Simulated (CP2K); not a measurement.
# MNDO run of BGeH4 (SMILES [BH2][GeH2])

Aim: the vertical electron affinity of BGeH4 at MNDO, from 2 runs. 

The results are computed with CP2K 2026.2.

5 further runs of the same task are left out: 5 set aside as unsound or not needed.

## 1. Starting point

BGeH4: 6 atoms, total charge 0, spin state doublet. As SMILES, `[BH2][GeH2]`. Geometry: a GFN2-xTB relaxation, a rough one for these elements and not checked as a minimum.

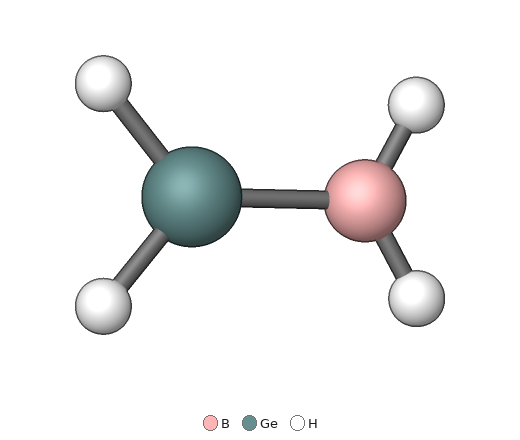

The structure, seen from a chosen angle (boron pink, germanium teal, hydrogen white).

## 2. Energy and forces at MNDO

qs.inp

```
&force_eval
    method QS
    &dft
        multiplicity 2
        uks T
        &qs
            method MNDO
            eps_default 1.0E-10
            &se
                &coulomb
                    cutoff [angstrom] 50
                    rc_range [angstrom] 0
                &end coulomb
                &exchange
                    cutoff [angstrom] 50
                    rc_range [angstrom] 0
                &end exchange
            &end se
        &end qs
        &poisson
            periodic NONE
            poisson_solver ANALYTIC
        &end poisson
        &scf
            scf_guess ATOMIC
            eps_scf 1.0E-06
            max_scf 150
            added_mos 4
            &diagonalization
                algorithm STANDARD
            &end diagonalization
            &mixing
                method DIRECT_P_MIXING
                alpha 0.4
            &end mixing
        &end scf
        &print
            &moments
                periodic F
                reference COM
                max_moment 1
            &end moments
            &mo ON
                energies T
                occupation_numbers T
                ndigits 6
                &each
                    qs_scf 0
                &end each
                add_last NUMERIC
            &end mo
            &hirshfeld OFF
            &end hirshfeld
        &end print
    &end dft
    &subsys
        &cell
            abc 11.7 13.6 11.9
            periodic NONE
        &end cell
        &coord
            B     -0.012800    -1.089570     0.124830
            Ge     0.012730     0.820130    -0.090400
            H     -0.774610    -1.570630     0.870550
            H      0.740510    -1.741390    -0.487720
            H      0.891660     1.692480    -0.985930
            H     -0.857490     1.888970     0.568670
        &end coord
        &topology
            &center_coordinates
            &end center_coordinates
        &end topology
    &end subsys
    &print
        &forces ON
        &end forces
    &end print
&end force_eval
&global
    project qs
    run_type ENERGY_FORCE
    print_level MEDIUM
&end global
```

Run with:

```console
OMP_NUM_THREADS=1 cp2k.psmp qs.inp > qs.out
```

Output, shortened:

```text
CP2K| version string:                                       CP2K version 2026.2
[...]
 GLOBAL| Method name                                                        CP2K
[...]
 GLOBAL| Run type                                                   ENERGY_FORCE
[...]
                             - Atoms:                                          6
[...]
                             - Spherical basis functions:                     12
[...]
 Number of electrons:                                                          6
[...]
     1 P_Mix/Diag. 0.40E+00    0.0     0.37043950        -4.8823235697 -4.88E+00
[...]
    17 DIIS/Diag.  0.20E-06    0.0     0.00000042        -7.5100306389 -7.41E-12
  *** SCF run converged in    17 steps ***
  Core-core repulsion energy [eV]:                            285.11308948735484
  Core Hamiltonian energy [eV]:                              -272.81038960979146
  Two-electron integral energy [eV]:                         -433.32205273418481
  Electronic energy [eV]:                                    -489.47141597688380
  Total energy [eV]:                                         -204.35832648952905
  Atomic reference energy [eV]:                               206.99301902127516
  Heat of formation [kcal/mol]:                                60.75745796448055
[...]
 SE_DIPOLE| Moment [Debye]         -0.00513884      -0.52825246       0.06367151
 SE_DIPOLE| Derivative [a.u.]       0.00000000       0.00000000       0.00000000
 ENERGY| Total FORCE_EVAL ( QS ) energy [hartree]             -7.510030638898426
 FORCES| Atomic forces [hartree/bohr]
 FORCES|   Atom     x               y               z               |f|
 FORCES|      1 -5.72837153E-05 -2.11869315E-03  1.99851911E-04   2.12886892E-03
 FORCES|      2  7.69556693E-04  4.42477153E-02 -4.74179758E-03   4.45077204E-02
 FORCES|      3  9.63105318E-03 -8.15561049E-03 -8.02975800E-03   1.49582145E-02
 FORCES|      4 -9.84977165E-03 -6.08094165E-03  9.48912671E-03   1.49679450E-02
 FORCES|      5 -1.15701464E-03 -1.38971905E-02  2.33772135E-03   1.41398560E-02
 FORCES|      6  6.63460140E-04 -1.39952796E-02  7.44855609E-04   1.40307819E-02
 FORCES| Sum    -7.28583860E-17 -1.11022302E-16 -2.77555756E-17
 FORCES| Total atomic force                                       1.35663805E-16
[...]
```

Wall time 0.3 s (1 thread of Arm Neoverse V1, shared host).

## 3. The singlet anion, same level

mol.inp

```
&GLOBAL
    PROJECT_NAME mol
    RUN_TYPE ENERGY_FORCE
    PRINT_LEVEL MEDIUM
&END GLOBAL

&FORCE_EVAL
    METHOD QS
    &DFT
        CHARGE -1
        MULTIPLICITY 1
        ! Quickstep
        &QS
            METHOD MNDO
            EPS_DEFAULT 1.0E-10
            &SE
                &COULOMB
                    CUTOFF [angstrom] 50
                    RC_RANGE [angstrom] 0
                &END COULOMB
                &EXCHANGE
                    CUTOFF [angstrom] 50
                    RC_RANGE [angstrom] 0
                &END EXCHANGE
            &END SE
        &END QS
        &POISSON
            PERIODIC NONE
            POISSON_SOLVER ANALYTIC
        &END POISSON
        ! SCF settings
        &SCF
            SCF_GUESS ATOMIC
            EPS_SCF 1.0E-06
            MAX_SCF 100
            &DIAGONALIZATION
                ALGORITHM STANDARD
            &END DIAGONALIZATION
            &MIXING
                METHOD DIRECT_P_MIXING
                ALPHA 0.4
            &END MIXING
        &END SCF
        &PRINT
            &MOMENTS
                PERIODIC F
                REFERENCE COM
                MAX_MOMENT 1
            &END MOMENTS
            &MO ON
                ENERGIES T
                OCCUPATION_NUMBERS T
                NDIGITS 6
                &EACH
                    QS_SCF 0
                &END EACH
                ADD_LAST NUMERIC
            &END MO
            &HIRSHFELD OFF
            &END HIRSHFELD
        &END PRINT
    &END DFT
    ! structure
    &SUBSYS
        ! vacuum box
        &CELL
            ABC [angstrom] 11.7 13.6 11.9
            PERIODIC NONE
        &END CELL
        &COORD
            B     -0.012800    -1.089570     0.124830
            Ge     0.012730     0.820130    -0.090400
            H     -0.774610    -1.570630     0.870550
            H      0.740510    -1.741390    -0.487720
            H      0.891660     1.692480    -0.985930
            H     -0.857490     1.888970     0.568670
        &END COORD
        &TOPOLOGY
            &CENTER_COORDINATES
            &END CENTER_COORDINATES
        &END TOPOLOGY
    &END SUBSYS
    ! extra output
    &PRINT
        &FORCES ON
        &END FORCES
    &END PRINT
&END FORCE_EVAL
```

Run with:

```console
OMP_NUM_THREADS=1 cp2k.psmp -i mol.inp -o mol.out
```

Output, shortened:

```text
CP2K| version string:                                       CP2K version 2026.2
[...]
 GLOBAL| Method name                                                        CP2K
[...]
 GLOBAL| Run type                                                   ENERGY_FORCE
[...]
                             - Atoms:                                          6
[...]
                             - Spherical basis functions:                     12
[...]
 Number of electrons:                                                         12
[...]
     1 P_Mix/Diag. 0.40E+00    0.0     0.62237476        -4.9551105779 -4.96E+00
[...]
    16 DIIS/Diag.  0.20E-06    0.0     0.00000033        -7.5379212252 -3.07E-12
  *** SCF run converged in    16 steps ***
  Core-core repulsion energy [eV]:                            285.11308948735484
  Core Hamiltonian energy [eV]:                              -297.39321846726051
  Two-electron integral energy [eV]:                         -385.67427792148357
  Electronic energy [eV]:                                    -490.23035742800226
  Total energy [eV]:                                         -205.11726794064748
  Atomic reference energy [eV]:                               206.99301902127516
  Heat of formation [kcal/mol]:                                43.25585094270401
[...]
 SE_DIPOLE| Moment [Debye]         -0.01780403      -1.89418322       0.22352876
 SE_DIPOLE| Derivative [a.u.]       0.00000000       0.00000000       0.00000000
 ENERGY| Total FORCE_EVAL ( QS ) energy [hartree]             -7.537921225246232
 FORCES| Atomic forces [hartree/bohr]
 FORCES|   Atom     x               y               z               |f|
 FORCES|      1  6.69672628E-04  4.06923613E-02 -4.43989698E-03   4.09393383E-02
 FORCES|      2 -1.20758010E-04 -4.14692629E-03  4.25492386E-04   4.17044649E-03
 FORCES|      3  8.07666256E-03 -1.18166935E-02 -6.32559379E-03   1.56486377E-02
 FORCES|      4 -8.41367991E-03 -1.00754670E-02  8.61006894E-03   1.56983544E-02
 FORCES|      5  3.32293595E-03 -7.77491577E-03 -2.23635907E-03   8.74600025E-03
 FORCES|      6 -3.53483321E-03 -6.87835874E-03  3.96628851E-03   8.69127778E-03
 FORCES| Sum     0.00000000E+00 -1.11022302E-16 -9.02056208E-17
 FORCES| Total atomic force                                       1.43048962E-16
[...]
```

It took 0.29 s on 1 thread of Arm Neoverse V1, shared host.

## 4. Results

Level: MNDO.

| quantity | value |
| --- | --- |
| doublet BGeH4: total energy | -7.51003 Eh |
| doublet BGeH4: dipole moment | 0.53 D |
| doublet BGeH4: HOMO energy (highest over α and β) | -7.59 eV |
| doublet BGeH4: LUMO energy (lowest over α and β) | -0.67 eV |
| doublet BGeH4: heat of formation at this unrelaxed shape | 60.8 kcal/mol |
| doublet BGeH4: largest force on an atom | 2.289 eV/Å |
| singlet anion: total energy | -7.53792 Eh |
| singlet anion: HOMO energy | -0.87 eV |
| singlet anion: heat of formation at this unrelaxed shape | 43.3 kcal/mol |
| singlet anion: largest force on an atom | 2.105 eV/Å |
| vertical electron affinity (to the singlet anion) | 0.759 eV |

In words: At fixed nuclei the extra electron is bound by 0.76 eV (17.5 kcal/mol). The largest force (doublet BGeH4) is 2.29 eV/Å: the shape isn't a stationary point for this species at this level. A minimal valence basis can't be trusted even for the sign of an electron affinity.
